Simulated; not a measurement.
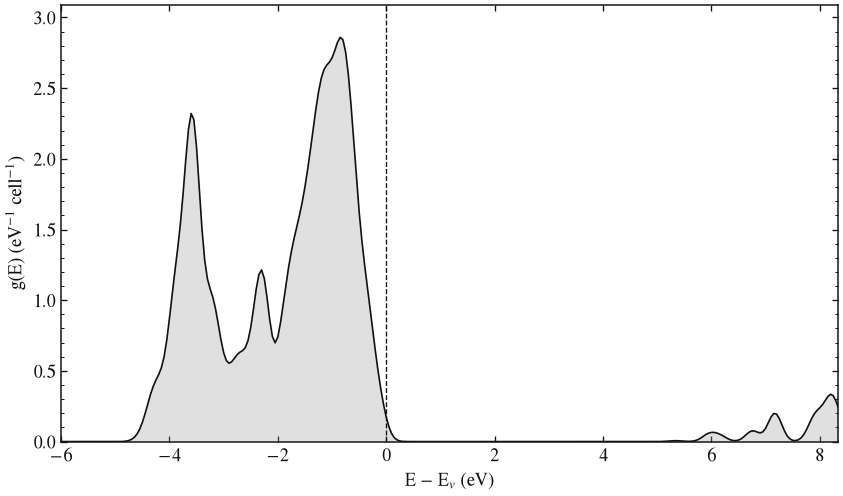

Density of states. Energies are counted from the top of the valence band. The curve is built from the levels of the k mesh with Gaussians 0.3 eV wide, which also blur the band edges.

Structure: MgO, space group I4/mmm (No. 139), 2 atoms in the cell, rocksalt type, uniaxial (z) strain +3.0%.

DFT, r2SCAN, plane waves, PAW, no spin polarisation, 10×10×10 k mesh, 500 eV cutoff.

> Is there a gap at the Fermi level, and how wide?

There is a gap; over the k points computed it is 5.34 eV (direct among those points).

> How wide is the upper valence band?

The upper group of valence states starts about 4.5 eV under the valence-band top, with a gap beneath it; it holds about 6 electrons a cell.

The r2SCAN single point behind this (2 atoms in its input) took 0.87 s (wall time) on 4 threads of Intel Xeon Platinum 8488C (Sapphire Rapids), with a peak memory of 0.42 GiB. The host was shared, so the time is rough. The program was a development build.
